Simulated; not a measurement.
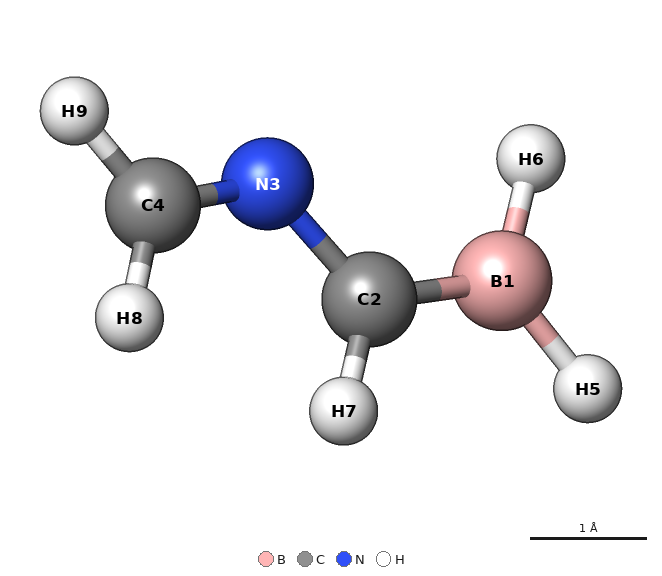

Orthographic view with a scale bar. The species has charge −1 and is a spin singlet. Computed geometry: PBE0-D4/def2-TZVPD optimisation. No frequency run is at hand to confirm it as a minimum.

Reconstruct the coordinates (Å) as seen: x to the right, y up, z towards the viewer, origin at the mean of the atomic positions.

```xyz
9
C2H5BN
B    1.51  -0.16  -1.04
C    0.35  -0.33  -0.15
N   -0.53   0.68   0.16
C   -1.53   0.49   0.94
H    2.25  -1.10  -1.26
H    1.76   0.90  -1.57
H    0.13  -1.30   0.34
H   -1.73  -0.49   1.42
H   -2.21   1.31   1.16
```

Time and hardware: the PBE0-D4/def2-TZVPD relaxation behind this (9 atoms in its input) needed 24 s of wall time on 2 threads of Arm Neoverse V1. The host was shared with other jobs. The program was a development build.
